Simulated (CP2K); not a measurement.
# PM3 run of CH4FSi (SMILES C[SiH]F)

Aim: the vertical electron affinity of CH4FSi at PM3, from 2 runs. 

The results are computed with CP2K 2026.2.

3 further runs of the same task are left out: 1 that didn't finish, 2 set aside as unsound or not needed.

### 1 The molecule

CH4FSi has 7 atoms, charge 0, and is taken as a doublet. As SMILES, `C[SiH]F`. Geometry: relaxed at PBE0-D4/def2-TZVP.

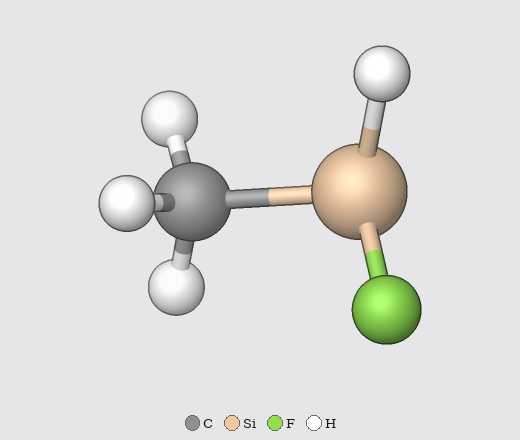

The structure, seen from a chosen angle (carbon grey, silicon light orange, fluorine green, hydrogen white).

### 2 The energy at PM3

calc.inp reads:

```
&FORCE_EVAL
   METHOD Quickstep
   &DFT
      CHARGE 0
      MULTIPLICITY 2
      SPIN_POLARIZED T
      ! Quickstep
      &QS
         METHOD PM3
         EPS_DEFAULT 1.0E-10
         &SE
            &COULOMB
               CUTOFF [angstrom] 50
               RC_RANGE [angstrom] 0
            &END COULOMB
            &EXCHANGE
               CUTOFF [angstrom] 50
               RC_RANGE [angstrom] 0
            &END EXCHANGE
         &END SE
      &END QS
      &POISSON
         PERIODIC NONE
         POISSON_SOLVER ANALYTIC
      &END POISSON
      &SCF
         SCF_GUESS ATOMIC
         EPS_SCF 1.0E-06
         MAX_SCF 40
         &OT ON
            MINIMIZER DIIS
            PRECONDITIONER FULL_SINGLE_INVERSE
         &END OT
         &OUTER_SCF
            EPS_SCF 1.0E-06
            MAX_SCF 10
         &END OUTER_SCF
      &END SCF
      ! extra output
      &PRINT
         &MOMENTS
            PERIODIC F
            REFERENCE COM
            MAX_MOMENT 1
         &END MOMENTS
         &MO_CUBES
            NLUMO 3
            NHOMO -1
            WRITE_CUBE F
         &END MO_CUBES
         &HIRSHFELD OFF
         &END HIRSHFELD
      &END PRINT
   &END DFT
   &SUBSYS
      ! box in angstrom
      &CELL
         ABC [angstrom] 13.5 13.1 11.8
         PERIODIC NONE
      &END CELL
      &COORD
         C     -0.653500     0.389500    -0.298000
         Si     0.917400    -0.594100    -0.104100
         F      0.640700    -1.812800     0.909600
         H     -1.444900    -0.207800    -0.754100
         H     -0.470200     1.260900    -0.931700
         H     -1.000700     0.738300     0.679600
         H      2.011300     0.226000     0.498700
      &END COORD
      &TOPOLOGY
         &CENTER_COORDINATES
         &END CENTER_COORDINATES
      &END TOPOLOGY
   &END SUBSYS
&END FORCE_EVAL
&GLOBAL
   PROJECT calc
   RUN_TYPE ENERGY
   PRINT_LEVEL MEDIUM
&END GLOBAL
```

The run is started by

```sh
$ OMP_NUM_THREADS=1 cp2k.psmp -i calc.inp -o calc.out
```

Log:

```text
CP2K| version string:                                       CP2K version 2026.2
[...]
 GLOBAL| Method name                                                        CP2K
[...]
 GLOBAL| Run type                                                         ENERGY
[...]
                             - Atoms:                                          7
[...]
                             - Spherical basis functions:                     16
[...]
 Number of electrons:                                                         10
[...]
     1 OT DIIS     0.80E-01    0.0     0.14872154       -22.5896787239 -2.26E+01
[...]
    29 OT DIIS     0.80E-01    0.0     0.00000092       -25.5009538986 -6.96E-11
  *** SCF run converged in    29 steps ***
  Core-core repulsion energy [eV]:                            750.69363885615746
  Core Hamiltonian energy [eV]:                             -1142.30222712293721
  Two-electron integral energy [eV]:                         -604.61531395073609
  Electronic energy [eV]:                                   -1444.60988409830520
  Total energy [eV]:                                         -693.91624524214785
  Atomic reference energy [eV]:                               690.79588345691843
  Heat of formation [kcal/mol]:                               -71.95725790227175
[...]
 SE_DIPOLE| Moment [Debye]          0.36661772      -1.08298897       0.65189447
 SE_DIPOLE| Derivative [a.u.]       0.00000000       0.00000000       0.00000000
 *** WARNING in qs_scf_post_se.F:140 :: Printing of MO cube files not ***
 *** implemented for Semi-Empirical method.                           ***
 ENERGY| Total FORCE_EVAL ( QS ) energy [hartree]            -25.500953898563157
[...]
```

It took 1.8 s on 1 thread of INTEL XEON PLATINUM 8581C at 2.10GHz (Emerald Rapids), shared host; peak memory 0.23 GiB.

### 3 The singlet anion at the same level

job.inp reads:

```
&GLOBAL
 PROJECT job
 RUN_TYPE ENERGY
 PRINT_LEVEL MEDIUM
&END GLOBAL

&FORCE_EVAL
 METHOD QS
 &DFT
  CHARGE -1
  # Quickstep
  &QS
   METHOD PM3
   EPS_DEFAULT 1.0E-10
   &SE
    &COULOMB
     CUTOFF [angstrom] 50
     RC_RANGE [angstrom] 0
    &END COULOMB
    &EXCHANGE
     CUTOFF [angstrom] 50
     RC_RANGE [angstrom] 0
    &END EXCHANGE
   &END SE
  &END QS
  # isolated system
  &POISSON
   PERIODIC NONE
   POISSON_SOLVER ANALYTIC
  &END POISSON
  &SCF
   SCF_GUESS ATOMIC
   EPS_SCF 1.0E-06
   MAX_SCF 40
   &OT
    MINIMIZER DIIS
    PRECONDITIONER FULL_SINGLE_INVERSE
   &END OT
   &OUTER_SCF
    EPS_SCF 1.0E-06
    MAX_SCF 10
   &END OUTER_SCF
  &END SCF
  &PRINT
   &MOMENTS
    PERIODIC F
    REFERENCE COM
    MAX_MOMENT 1
   &END MOMENTS
   &MO_CUBES
    NLUMO 3
    NHOMO -1
    WRITE_CUBE F
   &END MO_CUBES
   &HIRSHFELD OFF
   &END HIRSHFELD
  &END PRINT
 &END DFT
 &SUBSYS
  &CELL
   ABC 13.5 13.1 11.8
   PERIODIC NONE
  &END CELL
  &COORD
   C     -0.653500     0.389500    -0.298000
   Si     0.917400    -0.594100    -0.104100
   F      0.640700    -1.812800     0.909600
   H     -1.444900    -0.207800    -0.754100
   H     -0.470200     1.260900    -0.931700
   H     -1.000700     0.738300     0.679600
   H      2.011300     0.226000     0.498700
  &END COORD
  &TOPOLOGY
   &CENTER_COORDINATES
   &END CENTER_COORDINATES
  &END TOPOLOGY
 &END SUBSYS
&END FORCE_EVAL
```

The run is started by

```sh
$ OMP_NUM_THREADS=1 cp2k.psmp -i job.inp -o job.out
```

Log:

```text
CP2K| version string:                                       CP2K version 2026.2
[...]
 GLOBAL| Method name                                                        CP2K
[...]
 GLOBAL| Run type                                                         ENERGY
[...]
                             - Atoms:                                          7
[...]
                             - Spherical basis functions:                     16
[...]
 Number of electrons:                                                         20
[...]
     1 OT DIIS     0.80E-01    0.0     0.27893476       -22.7506833396 -2.28E+01
[...]
    14 OT DIIS     0.80E-01    0.0     0.00000052       -25.5589929129 -6.31E-11
  *** SCF run converged in    14 steps ***
  Core-core repulsion energy [eV]:                            750.69363885615746
  Core Hamiltonian energy [eV]:                             -1166.73196024579556
  Two-electron integral energy [eV]:                         -558.91449150262940
  Electronic energy [eV]:                                   -1446.18920599711032
  Total energy [eV]:                                         -695.49556714095286
  Atomic reference energy [eV]:                               690.79588345691843
  Heat of formation [kcal/mol]:                              -108.37728897718404
[...]
 SE_DIPOLE| Moment [Debye]          2.78650685      -1.19312292      -2.62506292
 SE_DIPOLE| Derivative [a.u.]       0.00000000       0.00000000       0.00000000
 *** WARNING in qs_scf_post_se.F:140 :: Printing of MO cube files not ***
 *** implemented for Semi-Empirical method.                           ***
 ENERGY| Total FORCE_EVAL ( QS ) energy [hartree]            -25.558992912937818
[...]
```

Run time: 1.2 s. Hardware: 1 thread of INTEL XEON PLATINUM 8581C at 2.10GHz (Emerald Rapids), shared host; peak memory 0.23 GiB.

### 4 Summary of results

At PM3:

| quantity | value |
| --- | --- |
| doublet CH4FSi: total energy | -25.50095 Eh |
| doublet CH4FSi: dipole moment | 1.32 D |
| doublet CH4FSi: heat of formation | -72.0 kcal/mol |
| singlet anion: total energy | -25.55899 Eh |
| singlet anion: heat of formation | -108.4 kcal/mol |
| vertical electron affinity (to the singlet anion) | 1.579 eV |

In words: At fixed nuclei the extra electron is bound by 1.58 eV (36 kcal/mol). A minimal valence basis can't be trusted even for the sign of an electron affinity.
